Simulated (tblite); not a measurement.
## Geometry relaxation, with input and output: C$_{4}$H$_{3}$FO (part 1 of 2)

System: C$_{4}$H$_{3}$FO.
Method: GFN2-xTB geometry optimisation, gas phase (tblite 0.8.0).

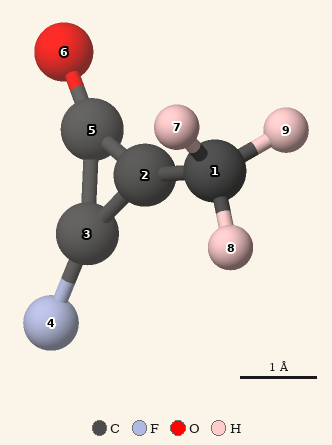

Fig. 1: The structure as given in the input (ball-and-stick view, seen at a tilt; atoms are numbered from 1 in the order of the input).

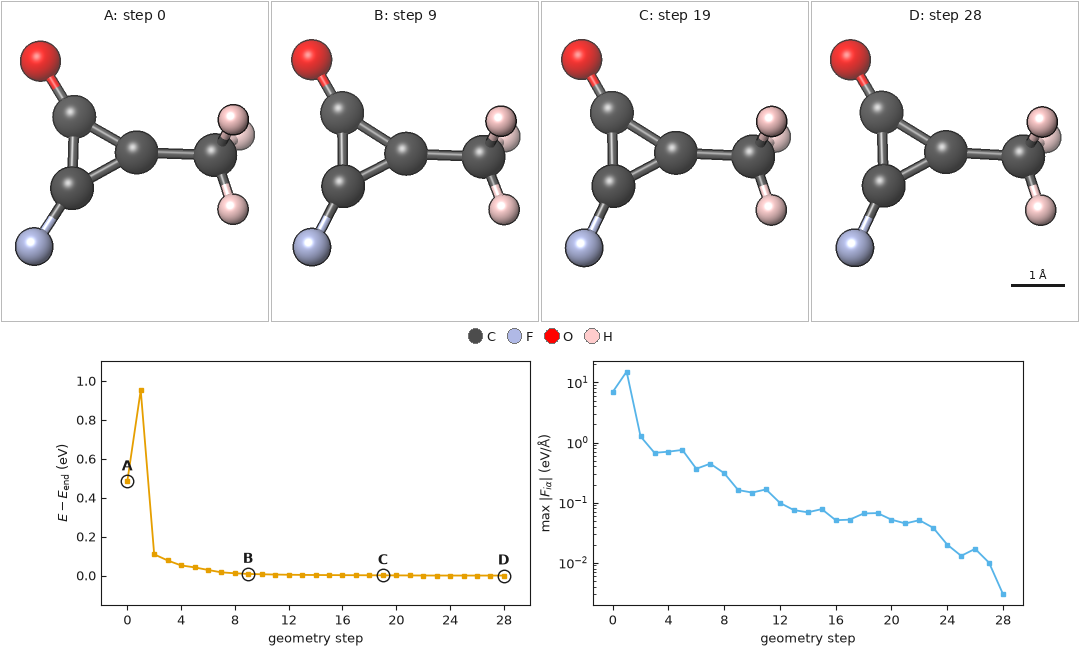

Fig. 2: Frames of the relaxation (ball-and-stick view, seen at a tilt) above the curves, on which the letters mark them (steps are counted from 0).

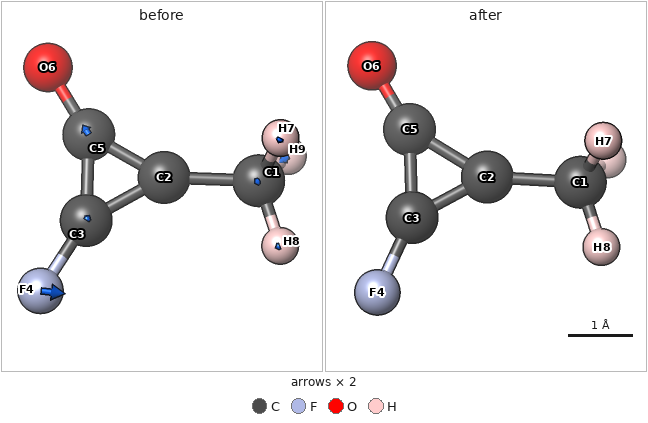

Fig. 3: Before (left) and after (right) the relaxation, at one scale (ball-and-stick view, seen at a tilt). The blue arrows give the displacements, magnified 2 times. Over 28 geometry steps the energy falls by 0.484 eV. The largest force component goes from 6.9 to 0.003 eV/Å. The atom that moves furthest after the best rigid fit is F4 (0.20 Å). Largest moves by element: F 0.20 Å, C 0.10 Å, H 0.09 Å, O 0.03 Å. Among the contacts that change: C2–C5 1.378 → 1.450 Å, C5–O6 1.262 → 1.190 Å, C2–C3 1.405 → 1.349 Å, C3–C5 1.388 → 1.425 Å. Among the angles that change: C2–C3–F4 151.5° → 143.1°, C2–C5–C3 61.1° → 55.9°, F4–C3–C5 149.4° → 154.0°. (Atoms are counted from 1 in the order of the input.)

The input that produced these results follows, with the program's output.

## Input
```
{"job": {"kind": "relax", "xc": "GFN2-xTB", "basis": "xTB"}, "charge": 0, "multiplicity": 1}
C     -1.382700    -0.072200     0.072200
C      0.102200     0.030600    -0.007800
C      1.347300    -0.618600    -0.052000
F      2.097700    -1.733300    -0.098200
C      1.266300     0.766900    -0.046800
O      1.875000     1.871500    -0.087600
H     -1.808000     0.382500    -0.856200
H     -1.687300    -1.127600     0.121300
H     -1.797000     0.506300     0.929900
```

The first line tells a small driver script what to run in tblite; the rest is the geometry in Å.

Command:
```bash
OMP_NUM_THREADS=1 python <driver script> task.json out
```

## The program's output
```
step      E/eV     max force
  0    -510.83224    8.258
  1    -510.36300   17.107
  2    -511.20668    1.503
  3    -511.23816    0.699
  4    -511.26370    0.751
  5    -511.27364    0.807
  6    -511.28699    0.379
  7    -511.29938    0.468
  8    -511.30406    0.338
  9    -511.30752    0.171
 10    -511.30924    0.163
 11    -511.31067    0.180
 12    -511.31170    0.112
 13    -511.31245    0.089
 14    -511.31299    0.084
 15    -511.31342    0.100
 16    -511.31378    0.066
 17    -511.31409    0.055
 18    -511.31438    0.068
 19    -511.31467    0.073
 20    -511.31496    0.057
 21    -511.31527    0.046
 22    -511.31554    0.054
 23    -511.31570    0.048
 24    -511.31577    0.025
 25    -511.31580    0.017
 26    -511.31582    0.017
 27    -511.31583    0.010
 28    -511.31583    0.004
```

## Trajectory as extended XYZ (Å, eV, eV/Å), 29 frames, from step=0 to step=28
```
9
Properties=species:S:1:pos:R:3:forces:R:3 step=0 energy=-510.83224
C    -1.3827   -0.0722    0.0722    0.2140   0.1530  -0.4110
C     0.1022    0.0306   -0.0078   -0.9030  -2.7050   0.3000
C     1.3473   -0.6186   -0.0520   -1.2600  -1.0840  -0.0060
F     2.0977   -1.7333   -0.0982   -1.0630   0.8730   0.0700
C     1.2663    0.7669   -0.0468    4.4640   6.9400  -0.3220
O     1.8750    1.8715   -0.0876   -2.2690  -3.8470   0.1930
H    -1.8080    0.3825   -0.8562    0.3080  -0.3030   0.6600
H    -1.6873   -1.1276    0.1213    0.0190   0.4230   0.0830
H    -1.7970    0.5063    0.9299    0.4890  -0.4500  -0.5660
9
Properties=species:S:1:pos:R:3:forces:R:3 step=1 energy=-510.36300
C    -1.3796   -0.0700    0.0664   -0.2500  -0.3920  -0.1280
C     0.0893   -0.0080   -0.0035    2.9140   0.6010   0.0780
C     1.3293   -0.6341   -0.0521   -1.2080   3.4170   0.0350
F     2.0825   -1.7209   -0.0972   -0.4270  -0.5120   0.0250
C     1.3301    0.8661   -0.0514   -7.9130 -15.1620   0.3930
O     1.8426    1.8165   -0.0848    6.4710  12.2500  -0.3800
H    -1.8036    0.3782   -0.8468    0.1710  -0.1470   0.2810
H    -1.6870   -1.1216    0.1225   -0.1730   0.2750   0.0670
H    -1.7901    0.4998    0.9218    0.4160  -0.3280  -0.3720
9
Properties=species:S:1:pos:R:3:forces:R:3 step=2 energy=-511.20668
C    -1.3805   -0.0717    0.0652    0.2770  -0.2570  -0.0980
C     0.1019   -0.0088   -0.0027    0.0850  -0.1430   0.1660
C     1.3219   -0.6194   -0.0520   -0.0080   0.1380  -0.0260
F     2.0791   -1.7221   -0.0970   -0.8380   0.3940   0.0520
C     1.2986    0.8036   -0.0500    0.8050   1.2640  -0.1140
O     1.8702    1.8693   -0.0864   -0.7760  -1.2200   0.0800
H    -1.8024    0.3771   -0.8446    0.1760  -0.1010   0.2090
H    -1.6878   -1.1197    0.1229   -0.1290   0.2000   0.0590
H    -1.7874    0.4977    0.9193    0.4090  -0.2750  -0.3290
9
Properties=species:S:1:pos:R:3:forces:R:3 step=3 energy=-511.23816
C    -1.3771   -0.0754    0.0637    0.3190  -0.1690  -0.0800
C     0.1056   -0.0107   -0.0004   -0.1840   0.0660   0.1360
C     1.3204   -0.6145   -0.0523    0.1760   0.0980  -0.0260
F     2.0674   -1.7172   -0.0963   -0.6740   0.1820   0.0420
C     1.3026    0.8072   -0.0512    0.2970   0.4550  -0.0650
O     1.8657    1.8641   -0.0856   -0.3240  -0.3860   0.0440
H    -1.7998    0.3755   -0.8414    0.1640  -0.0790   0.1260
H    -1.6897   -1.1167    0.1238   -0.1400   0.0480   0.0530
H    -1.7815    0.4937    0.9145    0.3650  -0.2150  -0.2300
9
Properties=species:S:1:pos:R:3:forces:R:3 step=4 energy=-511.26370
C    -1.3656   -0.0828    0.0603    0.0390  -0.0980  -0.0380
C     0.1038   -0.0096    0.0051    0.3940   0.1240   0.0170
C     1.3239   -0.6064   -0.0532   -0.3190   0.4890   0.0150
F     2.0401   -1.7095   -0.0946   -0.2220  -0.3750   0.0140
C     1.3080    0.8115   -0.0535   -0.4240  -0.5950   0.0170
O     1.8585    1.8595   -0.0842    0.2580   0.7050  -0.0070
H    -1.7932    0.3721   -0.8355    0.1330  -0.0320  -0.0260
H    -1.6951   -1.1135    0.1259   -0.1080  -0.1420   0.0300
H    -1.7668    0.4846    0.9045    0.2490  -0.0740  -0.0210
9
Properties=species:S:1:pos:R:3:forces:R:3 step=5 energy=-511.27364
C    -1.3610   -0.0868    0.0585    0.0560  -0.0890  -0.0220
C     0.1083   -0.0085    0.0073   -0.2070   0.2310   0.0000
C     1.3201   -0.5977   -0.0533    0.1970  -0.1500  -0.0050
F     2.0270   -1.7117   -0.0938   -0.2520  -0.2560   0.0150
C     1.3083    0.8127   -0.0543   -0.3280  -0.2920   0.0310
O     1.8562    1.8615   -0.0836    0.2860   0.7540  -0.0150
H    -1.7889    0.3704   -0.8337    0.1190  -0.0170  -0.0850
H    -1.6985   -1.1142    0.1271   -0.0620  -0.1670   0.0140
H    -1.7579    0.4803    0.9006    0.1910  -0.0140   0.0690
9
Properties=species:S:1:pos:R:3:forces:R:3 step=6 energy=-511.28699
C    -1.3547   -0.0934    0.0559   -0.0490  -0.0430   0.0080
C     0.1094   -0.0040    0.0100   -0.2000   0.1480  -0.0540
C     1.3197   -0.5921   -0.0536    0.2120  -0.2520   0.0010
F     2.0064   -1.7174   -0.0925   -0.1690  -0.2570   0.0100
C     1.3071    0.8167   -0.0551   -0.0920   0.1680   0.0380
O     1.8550    1.8706   -0.0829    0.0990   0.3660  -0.0130
H    -1.7819    0.3681   -0.8329    0.0880  -0.0110  -0.1270
H    -1.7034   -1.1175    0.1287    0.0120  -0.1610  -0.0100
H    -1.7442    0.4749    0.8971    0.1010   0.0420   0.1470
9
Properties=species:S:1:pos:R:3:forces:R:3 step=7 energy=-511.29938
C    -1.3490   -0.1024    0.0531   -0.1190   0.0330   0.0420
C     0.1109    0.0033    0.0119   -0.0600   0.0050  -0.1110
C     1.3205   -0.5870   -0.0537    0.1500  -0.1420   0.0110
F     1.9778   -1.7308   -0.0907   -0.1080  -0.1680   0.0060
C     1.3049    0.8270   -0.0552    0.1380   0.4450   0.0390
O     1.8539    1.8865   -0.0822   -0.1340  -0.1300  -0.0060
H    -1.7712    0.3649   -0.8346    0.0340  -0.0220  -0.1290
H    -1.7089   -1.1247    0.1304    0.1140  -0.0920  -0.0380
H    -1.7252    0.4692    0.8959   -0.0150   0.0710   0.1850
9
Properties=species:S:1:pos:R:3:forces:R:3 step=8 energy=-511.30406
C    -1.3485   -0.1057    0.0525   -0.0750   0.0710   0.0450
C     0.1121    0.0069    0.0108    0.0110  -0.0520  -0.1110
C     1.3223   -0.5850   -0.0535    0.0880  -0.0300   0.0130
F     1.9635   -1.7400   -0.0899   -0.1000  -0.0810   0.0070
C     1.3040    0.8343   -0.0545    0.1340   0.3090   0.0310
O     1.8527    1.8942   -0.0821   -0.1590  -0.2040  -0.0010
H    -1.7660    0.3630   -0.8374    0.0050  -0.0360  -0.0890
H    -1.7095   -1.1294    0.1306    0.1510  -0.0280  -0.0430
H    -1.7171    0.4677    0.8984   -0.0550   0.0510   0.1480
9
Properties=species:S:1:pos:R:3:forces:R:3 step=9 energy=-511.30752
C    -1.3494   -0.1066    0.0530    0.0080   0.0800   0.0300
C     0.1137    0.0089    0.0077    0.0480  -0.0590  -0.0790
C     1.3252   -0.5831   -0.0531    0.0130   0.0500   0.0100
F     1.9511   -1.7488   -0.0891   -0.0920  -0.0010   0.0090
C     1.3033    0.8410   -0.0532    0.0380   0.0320   0.0150
O     1.8506    1.8995   -0.0821   -0.0960  -0.1080   0.0050
H    -1.7620    0.3609   -0.8413   -0.0180  -0.0460  -0.0240
H    -1.7067   -1.1335    0.1298    0.1620   0.0410  -0.0370
H    -1.7122    0.4676    0.9032   -0.0640   0.0110   0.0710
9
Properties=species:S:1:pos:R:3:forces:R:3 step=10 energy=-511.30924
C    -1.3499   -0.1052    0.0540    0.0540   0.0610   0.0120
C     0.1148    0.0089    0.0046    0.0370  -0.0240  -0.0380
C     1.3273   -0.5819   -0.0527   -0.0290   0.0530   0.0040
F     1.9444   -1.7529   -0.0886   -0.0730   0.0180   0.0100
C     1.3031    0.8434   -0.0523   -0.0350  -0.1230  -0.0010
O     1.8485    1.9009   -0.0822   -0.0260   0.0080   0.0090
H    -1.7608    0.3592   -0.8437   -0.0260  -0.0420   0.0190
H    -1.7021   -1.1346    0.1286    0.1470   0.0660  -0.0250
H    -1.7118    0.4681    0.9071   -0.0480  -0.0170   0.0100
9
Properties=species:S:1:pos:R:3:forces:R:3 step=11 energy=-511.31067
C    -1.3493   -0.1027    0.0550    0.0690   0.0310  -0.0070
C     0.1158    0.0085    0.0013    0.0090   0.0290   0.0060
C     1.3288   -0.5809   -0.0524   -0.0540   0.0140  -0.0040
F     1.9381   -1.7556   -0.0880   -0.0420   0.0080   0.0110
C     1.3027    0.8441   -0.0515   -0.0690  -0.1660  -0.0160
O     1.8460    1.9014   -0.0820    0.0270   0.0860   0.0120
H    -1.7606    0.3570   -0.8453   -0.0300  -0.0260   0.0450
H    -1.6952   -1.1341    0.1271    0.1140   0.0590  -0.0080
H    -1.7127    0.4683    0.9106   -0.0230  -0.0340  -0.0400
9
Properties=species:S:1:pos:R:3:forces:R:3 step=12 energy=-511.31170
C    -1.3477   -0.1003    0.0556    0.0480   0.0040  -0.0170
C     0.1164    0.0086   -0.0010   -0.0150   0.0660   0.0340
C     1.3290   -0.5804   -0.0522   -0.0560  -0.0290  -0.0100
F     1.9323   -1.7575   -0.0873   -0.0120  -0.0140   0.0110
C     1.3023    0.8437   -0.0513   -0.0470  -0.0990  -0.0250
O     1.8438    1.9019   -0.0816    0.0410   0.0840   0.0140
H    -1.7609    0.3549   -0.8457   -0.0330  -0.0030   0.0460
H    -1.6878   -1.1327    0.1259    0.0790   0.0240   0.0070
H    -1.7138    0.4678    0.9124   -0.0040  -0.0330  -0.0600
```

Timing: a run of the GFN2-xTB geometry optimisation behind this (9 atoms in its input) needed 0.15 s of wall time on one thread of Arm Neoverse N1, with a peak memory of 0.18 GiB. The host was shared with other jobs.
